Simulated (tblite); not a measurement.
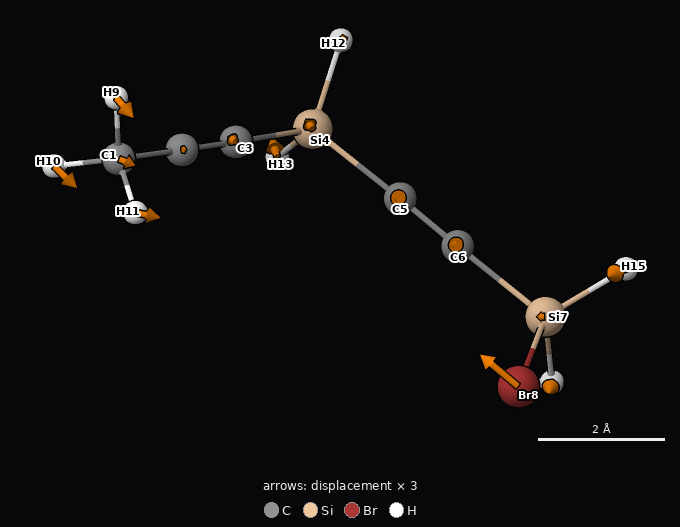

A relaxation of C$_{5}$H$_{7}$BrSi$_{2}$. The starting structure is drawn; orange arrows show the displacements, magnified 3 times. The two geometries are superimposed by the best rigid fit.

Style: ball-and-stick. Shown from a free direction.

All numbers below come from GFN2-xTB geometry optimisation, gas phase in tblite 0.8.0. 

### What did the optimiser do to the structure, and how much energy did it gain?

The atom that moves furthest after the best rigid fit is the Br atom (0.28 Å). Largest moves by element: Br 0.28 Å, H 0.23 Å, C 0.12 Å, Si 0.09 Å. Near-neighbour distances that change, for instance: C–H 1.128 → 1.090 Å, H–Si 1.487 → 1.456 Å, C–Si 1.829 → 1.859 Å, C–C 1.226 → 1.205 Å. Bond angles that change, for instance: Br–Si–H 112.0° → 105.4°, H–Si–H 109.2° → 114.5°, H–C–H 104.3° → 109.0°. The energy falls by 16.0 kJ/mol in 85 geometry steps. The run took 1.3 s on 1 thread of Arm Neoverse N1, with other jobs on the host.
